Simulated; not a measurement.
# PdS2: how the settings move a single-point run

Question: which choices in the input matter for PdS2? The cell is built on a prototype (CdI2 type) and needn't be the phase found in nature.

Computed with an electronic-structure code (reference: DFT, HSE06, plane waves, PAW, unless a step's input says otherwise).

1 further run of the same task is left out (it didn't finish).

## (1) The starting structure

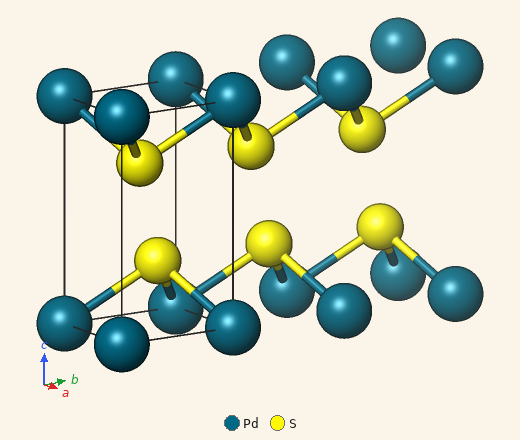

Start, viewed slightly off an axis; palladium blue, sulfur yellow. 1×3×1 cells are drawn. Atoms on the faces are drawn again on the opposite ones.

Structure file:

```
CELL_PARAMETERS angstrom
3.55977 0.00000 0.00000
-1.77989 3.08285 0.00000
0.00000 0.00000 4.76657
ATOMIC_POSITIONS crystal
Pd 0.00000 0.00000 0.00000
S 0.33333 0.66667 0.25825
S 0.66667 0.33333 0.74175
```

## (2) The reference run

The input, input.yaml:

```yaml
crystal:
  lattice:
    - [3.5597704411, 0.0, 0.0]
    - [-1.7798852205, 3.0828516336, 0.0]
    - [0.0, 0.0, 4.7665702562]
  atoms:
    - { symbol: Pd, position: [0.0, 0.0, 0.0] }
    - { symbol: S, position: [0.3333333333, 0.6666666667, 0.2582536223] }
    - { symbol: S, position: [0.6666666667, 0.3333333333, 0.7417463777] }
kpoints:
  mp_grid: { grid: [6, 6, 2] }
hamiltonian:
  xc: hse06
scf:
  occupations: { method: fermi_dirac, width: 0.02 }
  n_extra_bands: 4
output:
  forces: true
  stress: true
  eigenvalues: true
```

The run is started by

```bash
> dft run input.yaml --threads 4 --pin off --max-ram 3686MiB --backend cpu --events-out ev --progress --plain --runs-dir out
```

Log (excerpt; [...] marks lines left out):

```text
Warning: output.stress: scf.convergence.dr2_threshold = 1e-7 eV (the SCF's general default) is looser than the 3e-10 eV advised for a printed stress (1e-10 eV for each atom of the cell: 3). What an SCF threshold leaves in a stress goes as its square root, and in the free energy as the [...]
Warning: output.stress: scf.exx.energy_threshold = 1e-6 eV is looser than the 3e-8 eV advised for a stress under a hybrid functional (1e-8 eV for each atom of the cell: 3). Every SCF of the exchange loop can meet its threshold on dr2 while the loop round them stops early: no threshold on [...]
Warning: RAYON_NUM_THREADS=4 ignored (pool sized by the plan → 4); use --threads N
scf.n_extra_bands = 4 over 15 filled bands (N_el = 30.0): the run solves 19 bands
[...]
Pseudopotentials: kind: paw
Pseudopotential: Pd, paw, valence charge 18, recommended cutoff 420 eV (normal), Pd.paw
Pseudopotential: S, paw, valence charge 6, recommended cutoff 420 eV (normal), S.paw
Functional definition: HSE06
[...]
Crystal: 3 atoms, lattice volume = 52.310 Å³
Basis set: ecut = 420 eV, 993 PW (Γ), exchange–correlation on 48×48×64 points (8 copies of the dense FFT grid, shifted against one another)
Bands: 19, of which v1, the nominal top of the filled ones, is band 15 counted from 1 (14 counted from 0)
Symmetry: 12 space group operations
Space group: P-3m1 (ITA 164), of the structure as read, at distance tolerance 3.7e-5 Å
k-points: 14 of 72
[...]
SCF iter   1: F=—  HF=-8777.462026 eV  |F-HF|=—  |Δ(HF+E_count)|=         —  Δρ=4.79e-3  dr2=1.18e-2  ethr=1.77e-3  ⟨swp⟩=10.4  Hψ=1222  notcnv=0
[...]
Frozen-core exchange: fock
[...]
SCF 2 stopped early in 6 iterations: F = -8780.759085 eV  dr2 = 4.90e-7
[...]
hybrid outer 1: dexx = +1.853e-2 eV, tail = 6.06e-5 eV
[...]
Frozen-core exchange: fock
[...]
SCF iter   5: F=-8780.759413 eV  HF=-8780.759413 eV  |F-HF|=3.71e-10  |Δ(HF+E_count)|=   2.26e-9  Δρ=1.65e-6  dr2=6.48e-10  ethr=4.08e-11  ⟨swp⟩=3.9  Hψ=619  notcnv=0  defer=4
[...]
hybrid outer 2: dexx = +1.031e-6 eV, tail = 6.12e-8 eV, Δε = 2.94e-3 eV (about 9.64e-5 eV left of the loop's levels), ΔF = 4.27e-4 eV/Å (tail 1.92e-4)
hybrid SCF converged: 2 outer / 11 inner (+7 warm-up), last move |dexx| = 1.03e-6 eV, tail = 6.12e-8 eV
Stability not checked: this state was not tested for a lower state beside it, because the functional holds exact exchange (a hybrid, or Hartree-Fock), whose exchange loop this test does not read (fock_operator; see scf.lower_state_search)
Free energy (F): -8780.759413 eV
Frozen-core exchange: fock
[...]
E sigma→0 (E₀):  -8780.758788 eV
Entropy (-TS):   -0.001250 eV (-0.417 meV/atom)
Fermi energy:    10.701724 eV
[...]
--- Forces (eV/Å), atoms counted from 1 ---
  atom   1  Pd     0.00000000    -0.00000000     0.00000000
  atom   2  S     -0.00000000     0.00000000    -0.37235072
  atom   3  S      0.00000000    -0.00000000     0.37235072
[...]
--- Stress (GPa, compression-positive) ---
       -1.762103       0.000000       0.000000
        0.000000      -1.762103       0.000000
        0.000000       0.000000      -0.226984
  P = ⅓ Tr σ = -1.2504 GPa (-12.504 kbar)
--- Band table (eV; the first three rows and the last of 14) ---
  k-point 0: bands = ["-80.3218", "-44.6691", "-44.6691", "-44.5730", "-6.2240", "-2.9468", "2.6559", "3.4588", "3.4588", "5.5097", "5.5097", "7.3568", "9.4149", "9.4149", "11.1643", "11.9021", "11.9021", "15.5820", "17.6140"]
[...]
```

Wall time 14 s (4 threads of Arm Neoverse N1, shared host); peak memory 0.83 GiB.

## (3) Changing settings: exchange pbe, correlation pbe, coeff 0.3, omega 0.3

input.yaml, as its differences from that of step 2:

```diff
@@ -12,3 +12,3 @@
 hamiltonian:
-  xc: hse06
+  xc: { exchange: pbe, correlation: pbe, exx: { coeff: 0.3, omega: 0.3 } }
 scf:
```

The run is started by

```bash
> dft run input.yaml --threads 4 --pin off --max-ram 3686MiB --backend cpu --events-out ev --progress --plain --runs-dir out
```

Log (excerpt; [...] marks lines left out):

```text
Warning: output.stress: scf.convergence.dr2_threshold = 1e-7 eV (the SCF's general default) is looser than the 3e-10 eV advised for a printed stress (1e-10 eV for each atom of the cell: 3). What an SCF threshold leaves in a stress goes as its square root, and in the free energy as the [...]
Warning: output.stress: scf.exx.energy_threshold = 1e-6 eV is looser than the 3e-8 eV advised for a stress under a hybrid functional (1e-8 eV for each atom of the cell: 3). Every SCF of the exchange loop can meet its threshold on dr2 while the loop round them stops early: no threshold on [...]
Warning: RAYON_NUM_THREADS=4 ignored (pool sized by the plan → 4); use --threads N
scf.n_extra_bands = 4 over 15 filled bands (N_el = 30.0): the run solves 19 bands
[...]
[... 3 set-up lines as earlier in the session ...]
Functional definition: unnamed
[...]
Crystal: 3 atoms, lattice volume = 52.310 Å³
Basis set: ecut = 420 eV, 993 PW (Γ), exchange–correlation on 48×48×64 points (8 copies of the dense FFT grid, shifted against one another)
[...]
hybrid outer 3: dexx = +1.064e-8 eV, tail = 4.19e-10 eV, Δε = 4.04e-4 eV (about 2.52e-5 eV left of the loop's levels), ΔF = 1.43e-5 eV/Å (tail 4.74e-5)
hybrid SCF converged: 3 outer / 15 inner (+7 warm-up), last move |dexx| = 1.06e-8 eV, tail = 4.19e-10 eV
Stability not checked: this state was not tested for a lower state beside it, because the functional holds exact exchange (a hybrid, or Hartree-Fock), whose exchange loop this test does not read (fock_operator; see scf.lower_state_search)
Free energy (F): -8781.438796 eV
Frozen-core exchange: fock
[...]
E sigma→0 (E₀):  -8781.438171 eV
Entropy (-TS):   -0.001250 eV (-0.417 meV/atom)
Fermi energy:    10.656603 eV
[...]
--- Forces (eV/Å), atoms counted from 1 ---
  atom   1  Pd     0.00000000    -0.00000000     0.00000000
  atom   2  S      0.00000000     0.00000000    -0.39556915
  atom   3  S      0.00000000    -0.00000000     0.39556915
[...]
--- Stress (GPa, compression-positive) ---
       -2.172751      -0.000000      -0.000000
        0.000000      -2.172751       0.000000
        0.000000       0.000000      -0.496184
  P = ⅓ Tr σ = -1.6139 GPa (-16.139 kbar)
--- Band table (eV; the first three rows and the last of 14) ---
  k-point 0: bands = ["-81.1139", "-45.1895", "-45.1895", "-45.0944", "-6.3813", "-3.0585", "2.6106", "3.4267", "3.4267", "5.4317", "5.4317", "7.3129", "9.4256", "9.4256", "11.1357", "11.8676", "11.8676", "15.5492", "17.6073"]
[...]
```

Wall time 15 s (4 threads of Arm Neoverse N1, shared host); peak memory 0.83 GiB.

A change of functional puts the total energy on another scale; the pressure goes from -1.3 to -1.6 GPa and the largest force goes from 0.37 to 0.40 eV/Å.

## (4) Changed: exchange pbe, correlation pbe, coeff 0.1

input.yaml, as its differences from that of step 2:

```diff
@@ -12,3 +12,3 @@
 hamiltonian:
-  xc: hse06
+  xc: { exchange: pbe, correlation: pbe, exx: { coeff: 0.1 } }
 scf:
```

The run is started by

```bash
> dft run input.yaml --threads 4 --pin off --max-ram 3686MiB --backend cpu --events-out ev --progress --plain --runs-dir out
```

Log (excerpt; [...] marks lines left out):

```text
Warning: output.stress: scf.convergence.dr2_threshold = 1e-7 eV (the SCF's general default) is looser than the 3e-10 eV advised for a printed stress (1e-10 eV for each atom of the cell: 3). What an SCF threshold leaves in a stress goes as its square root, and in the free energy as the [...]
Warning: output.stress: scf.exx.energy_threshold = 1e-6 eV is looser than the 3e-8 eV advised for a stress under a hybrid functional (1e-8 eV for each atom of the cell: 3). Every SCF of the exchange loop can meet its threshold on dr2 while the loop round them stops early: no threshold on [...]
Warning: RAYON_NUM_THREADS=4 ignored (pool sized by the plan → 4); use --threads N
scf.n_extra_bands = 4 over 15 filled bands (N_el = 30.0): the run solves 19 bands
[...]
[... 4 set-up lines as earlier in the session ...]
[...]
Crystal: 3 atoms, lattice volume = 52.310 Å³
Basis set: ecut = 420 eV, 993 PW (Γ), exchange–correlation on 48×48×64 points (8 copies of the dense FFT grid, shifted against one another)
[...]
hybrid outer 2: dexx = +7.271e-8 eV, tail = 6.84e-10 eV, Δε = 7.11e-4 eV (about 1.16e-5 eV left of the loop's levels), ΔF = 8.48e-4 eV/Å (tail 9.63e-5)
hybrid SCF converged: 2 outer / 17 inner (+7 warm-up), last move |dexx| = 7.27e-8 eV, tail = 6.84e-10 eV
Stability not checked: this state was not tested for a lower state beside it, because the functional holds exact exchange (a hybrid, or Hartree-Fock), whose exchange loop this test does not read (fock_operator; see scf.lower_state_search)
Free energy (F): -8778.656116 eV
Frozen-core exchange: fock
[...]
E sigma→0 (E₀):  -8778.655491 eV
Entropy (-TS):   -0.001250 eV (-0.417 meV/atom)
Fermi energy:    10.748390 eV
[...]
--- Forces (eV/Å), atoms counted from 1 ---
  atom   1  Pd     0.00000000     0.00000000    -0.00000000
  atom   2  S     -0.00000000     0.00000000    -0.13307445
  atom   3  S      0.00000000    -0.00000000     0.13307445
[...]
--- Stress (GPa, compression-positive) ---
        1.295353      -0.000000       0.000000
       -0.000000       1.295353       0.000000
        0.000000       0.000000       1.538382
  P = ⅓ Tr σ = 1.3764 GPa (13.764 kbar)
--- Band table (eV; the first three rows and the last of 14) ---
  k-point 0: bands = ["-77.3435", "-42.5138", "-42.5138", "-42.4201", "-5.1799", "-2.0952", "3.3188", "4.0286", "4.0286", "6.2293", "6.2293", "7.9246", "9.5800", "9.5800", "11.3556", "11.9788", "11.9788", "15.5161", "17.3985"]
[...]
```

It took 13 s on 4 threads of Arm Neoverse N1, shared host; peak memory 0.83 GiB.

A change of functional puts the total energy on another scale; the pressure goes from -1.3 to 1.4 GPa and the largest force goes from 0.37 to 0.13 eV/Å. At this fixed cell a higher pressure means that this functional prefers a larger volume than the reference.

## (5) Changing settings: exchange pbe, correlation pbe, coeff 0.5, omega 0.3

input.yaml, as its differences from that of step 2:

```diff
@@ -12,3 +12,3 @@
 hamiltonian:
-  xc: hse06
+  xc: { exchange: pbe, correlation: pbe, exx: { coeff: 0.5, omega: 0.3 } }
 scf:
```

The run is started by

```bash
> dft run input.yaml --threads 4 --pin off --max-ram 3686MiB --backend cpu --events-out ev --progress --plain --runs-dir out
```

Log (excerpt; [...] marks lines left out):

```text
Warning: output.stress: scf.convergence.dr2_threshold = 1e-7 eV (the SCF's general default) is looser than the 3e-10 eV advised for a printed stress (1e-10 eV for each atom of the cell: 3). What an SCF threshold leaves in a stress goes as its square root, and in the free energy as the [...]
Warning: output.stress: scf.exx.energy_threshold = 1e-6 eV is looser than the 3e-8 eV advised for a stress under a hybrid functional (1e-8 eV for each atom of the cell: 3). Every SCF of the exchange loop can meet its threshold on dr2 while the loop round them stops early: no threshold on [...]
Warning: RAYON_NUM_THREADS=4 ignored (pool sized by the plan → 4); use --threads N
scf.n_extra_bands = 4 over 15 filled bands (N_el = 30.0): the run solves 19 bands
[...]
[... 4 set-up lines as earlier in the session ...]
[...]
Crystal: 3 atoms, lattice volume = 52.310 Å³
Basis set: ecut = 420 eV, 993 PW (Γ), exchange–correlation on 48×48×64 points (8 copies of the dense FFT grid, shifted against one another)
[...]
hybrid outer 3: dexx = +4.042e-7 eV, tail = 2.60e-8 eV, Δε = 1.80e-3 eV (about 1.24e-4 eV left of the loop's levels), ΔF = 8.32e-5 eV/Å (tail 7.11e-5)
hybrid SCF converged: 3 outer / 18 inner (+7 warm-up), last move |dexx| = 4.04e-7 eV, tail = 2.60e-8 eV
Stability not checked: this state was not tested for a lower state beside it, because the functional holds exact exchange (a hybrid, or Hartree-Fock), whose exchange loop this test does not read (fock_operator; see scf.lower_state_search)
Free energy (F): -8784.229748 eV
Frozen-core exchange: fock
[...]
E sigma→0 (E₀):  -8784.229123 eV
Entropy (-TS):   -0.001250 eV (-0.417 meV/atom)
Fermi energy:    10.704052 eV
[...]
--- Forces (eV/Å), atoms counted from 1 ---
  atom   1  Pd     0.00000000    -0.00000000    -0.00000000
  atom   2  S     -0.00000000     0.00000000    -0.69762154
  atom   3  S      0.00000000    -0.00000000     0.69762154
[...]
--- Stress (GPa, compression-positive) ---
       -5.938613       0.000000      -0.000000
        0.000000      -5.938613       0.000000
       -0.000000       0.000000      -2.531474
  P = ⅓ Tr σ = -4.8029 GPa (-48.029 kbar)
--- Band table (eV; the first three rows and the last of 14) ---
  k-point 0: bands = ["-85.1961", "-48.1733", "-48.1733", "-48.0824", "-7.8280", "-4.2589", "1.6009", "2.5550", "2.5550", "4.3560", "4.3560", "6.4248", "9.0971", "9.0971", "10.9787", "11.9203", "11.9203", "15.7612", "18.0021"]
[...]
```

Wall time 17 s (4 threads of Arm Neoverse N1, shared host); peak memory 0.84 GiB.

After a change of functional the difference of the totals has no physical meaning; the pressure goes from -1.3 to -4.8 GPa and the largest force goes from 0.37 to 0.70 eV/Å. At this fixed cell a lower pressure means that this functional prefers a smaller volume than the reference.

## (6) Variant: exchange pbe, correlation pbe, coeff 0.35, omega 0.3

input.yaml, as its differences from that of step 2:

```diff
@@ -12,3 +12,3 @@
 hamiltonian:
-  xc: hse06
+  xc: { exchange: pbe, correlation: pbe, exx: { coeff: 0.35, omega: 0.3 } }
 scf:
```

The run is started by

```bash
> dft run input.yaml --threads 4 --pin off --max-ram 3686MiB --backend cpu --events-out ev --progress --plain --runs-dir out
```

Log (excerpt; [...] marks lines left out):

```text
Warning: output.stress: scf.convergence.dr2_threshold = 1e-7 eV (the SCF's general default) is looser than the 3e-10 eV advised for a printed stress (1e-10 eV for each atom of the cell: 3). What an SCF threshold leaves in a stress goes as its square root, and in the free energy as the [...]
Warning: output.stress: scf.exx.energy_threshold = 1e-6 eV is looser than the 3e-8 eV advised for a stress under a hybrid functional (1e-8 eV for each atom of the cell: 3). Every SCF of the exchange loop can meet its threshold on dr2 while the loop round them stops early: no threshold on [...]
Warning: RAYON_NUM_THREADS=4 ignored (pool sized by the plan → 4); use --threads N
scf.n_extra_bands = 4 over 15 filled bands (N_el = 30.0): the run solves 19 bands
[...]
[... 4 set-up lines as earlier in the session ...]
[...]
Crystal: 3 atoms, lattice volume = 52.310 Å³
Basis set: ecut = 420 eV, 993 PW (Γ), exchange–correlation on 48×48×64 points (8 copies of the dense FFT grid, shifted against one another)
[...]
hybrid outer 3: dexx = +3.341e-8 eV, tail = 1.34e-9 eV, Δε = 5.84e-4 eV (about 3.57e-5 eV left of the loop's levels), ΔF = 1.19e-5 eV/Å (tail 1.24e-4)
hybrid SCF converged: 3 outer / 17 inner (+7 warm-up), last move |dexx| = 3.34e-8 eV, tail = 1.34e-9 eV
Stability not checked: this state was not tested for a lower state beside it, because the functional holds exact exchange (a hybrid, or Hartree-Fock), whose exchange loop this test does not read (fock_operator; see scf.lower_state_search)
Free energy (F): -8782.126285 eV
Frozen-core exchange: fock
[...]
E sigma→0 (E₀):  -8782.125660 eV
Entropy (-TS):   -0.001250 eV (-0.417 meV/atom)
Fermi energy:    10.664062 eV
[...]
--- Forces (eV/Å), atoms counted from 1 ---
  atom   1  Pd     0.00000000    -0.00000000    -0.00000000
  atom   2  S     -0.00000000     0.00000000    -0.47086712
  atom   3  S      0.00000000    -0.00000000     0.47086712
[...]
--- Stress (GPa, compression-positive) ---
       -3.114294       0.000000      -0.000000
       -0.000000      -3.114294       0.000000
        0.000000       0.000000      -1.010710
  P = ⅓ Tr σ = -2.4131 GPa (-24.131 kbar)
--- Band table (eV; the first three rows and the last of 14) ---
  k-point 0: bands = ["-82.1306", "-45.9316", "-45.9316", "-45.8370", "-6.7438", "-3.3594", "2.3633", "3.2127", "3.2127", "5.1647", "5.1647", "7.0945", "9.3441", "9.3441", "11.0992", "11.8770", "11.8770", "15.6016", "17.7057"]
[...]
```

It took 16 s on 4 threads of Arm Neoverse N1, shared host; peak memory 0.83 GiB.

After a change of functional the difference of the totals has no physical meaning; the pressure goes from -1.3 to -2.4 GPa and the largest force goes from 0.37 to 0.47 eV/Å. At this fixed cell a lower pressure means that this functional prefers a smaller volume than the reference.

## (7) A run with other settings

input.yaml, as its differences from that of step 2:

```diff
@@ -15,3 +15,3 @@
   occupations: { method: fermi_dirac, width: 0.02 }
-  n_extra_bands: 4
+  n_extra_bands: 0
 output:
```

The run is started by

```bash
> dft run input.yaml --threads 4 --pin off --max-ram 3686MiB --backend cpu --events-out ev --progress --plain --runs-dir out
```

Log:

```text
Error: inconsistent input (scf.n_extra_bands, scf.occupations.method): n_bands = 15 leaves no empty band above the 15 bands per channel that the deck's 30 electrons occupy, and the occupations search for the Fermi level (a smearing at a finite width, or tetrahedra): a level found among occupied bands alone can fill a metal as an insulator; raise scf.n_extra_bands until at least 16 bands are solved (omitted, it auto-derives to 19) (see scf.n_extra_bands in the input reference)
```

Wall time 1.3 s (4 threads of Arm Neoverse N1, shared host); peak memory 0.16 GiB.

## (8) Why it ended so

Nothing was computed: the input was turned down at the start. The line that matters: «inconsistent input (scf.n_extra_bands, scf.occupations.method): n_bands = 15 leaves no empty band above the 15 bands per channel that the deck's 30 electrons occupy ...»

In the input, scf.n_extra_bands is 0. Too few bands are solved: occupations with a smearing or a moment need empty bands above the filled ones.

What to do: set scf.n_extra_bands to 4.

## (9) Side by side

```
                                                    run     ending   energy change  pressure (GPa)  gap (eV)  force (eV/Å)  cycles   time
                                              reference  converged               -            -1.3      0.00          0.37      18   14 s
 1: exchange pbe, correlation pbe, coeff 0.3, omega 0.3  converged  not comparable            -1.6      0.00          0.40      22   15 s
            2: exchange pbe, correlation pbe, coeff 0.1  converged  not comparable             1.4      0.00          0.13      24   13 s
 3: exchange pbe, correlation pbe, coeff 0.5, omega 0.3  converged  not comparable            -4.8      0.00          0.70      25   17 s
4: exchange pbe, correlation pbe, coeff 0.35, omega 0.3  converged  not comparable            -2.4      0.00          0.47      24   16 s
                                     5: n_extra_bands 0    refused               -               -         -             -       -  1.3 s
```

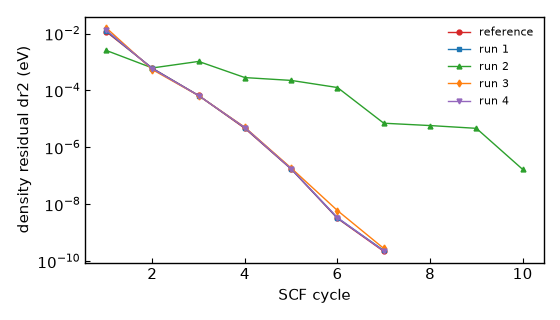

Residual by cycle in the longest SCF loop of each run; runs are numbered as in the table.

**Reading.** 1 of the 5 altered inputs did not end normally.
